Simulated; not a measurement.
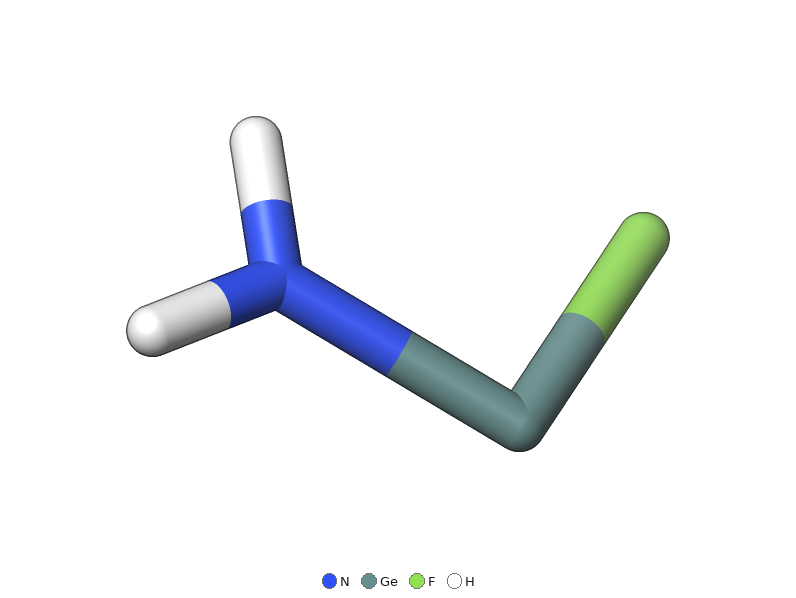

The structure as it stands in the input.

Input file:

```yaml
crystal:
  periodic: [false, false, false]
  atoms:
    - {symbol: N, position_ang: [-0.477732, 0.347608, -0.204749]}
    - {symbol: Ge, position_ang: [0.434068, -0.305198, 1.217231]}
    - {symbol: F, position_ang: [1.598294, -1.203910, 0.235496]}
    - {symbol: H, position_ang: [-1.280116, 0.952567, -0.130551]}
    - {symbol: H, position_ang: [-0.224515, 0.135333, -1.158727]}
basis:
  gaussian: {orbitals: def2-SVP}
hamiltonian: {xc: {name: r2SCAN}}
md: {timestep: 1 fs, n_steps: 20, ensemble: nvt_nose_hoover, temperature: 300, initial_velocities: maxwell_boltzmann, seed: 757}
```

It was started with:

```sh
dft run in.yaml --threads 2 --pin off --events-out ev --progress --plain --max-ram 32768MiB --backend cpu
```

Result (its end):

```
mean field -60746.43267434 eV, -2232.3902253711 hartree, gradient 2.4e-5 eV, S^2 0.000000; 1 other end points of the search recorded, 0 dependent functions left out
the calculation of the forces begins
reference -60746.43268214 eV, -2232.3902256578 hartree; 25, 25 occupied and 45, 45 virtual orbitals, 787 factors
md step    20: t =    20.00 fs  T =   164.9 K  F+E_penalty+E_count = -60746.43267434 eV  E_kin = 0.063935 eV  conserved = -60746.36943389 eV  (29 SCF iters)
Total energy: -60746.43268214 eV, -2232.3902256578 hartree
Atom 0 at    -0.495473     0.352520    -0.198936 Å, force    -0.181293     0.423211     1.068457 eV/Å
Atom 1 at     0.436090    -0.309599     1.210385 Å, force    -0.243023     0.415565     0.518301 eV/Å
Atom 2 at     1.602643    -1.194936     0.255722 Å, force     0.208376    -0.373371    -0.374605 eV/Å
Atom 3 at    -1.151000     1.131376    -0.130016 Å, force    -0.005997    -0.287459    -0.053426 eV/Å
Atom 4 at    -0.334742     0.036211    -1.127964 Å, force     0.221936    -0.177946    -1.158728 eV/Å
Dipole moment:    -0.407901     0.319965    -0.114711 e Å
```

The calculation finished and met its thresholds.

Run time: the calculation behind this (5 atoms in its input) took 39 s of wall time on 2 threads (processor not recorded). The program was a development build.
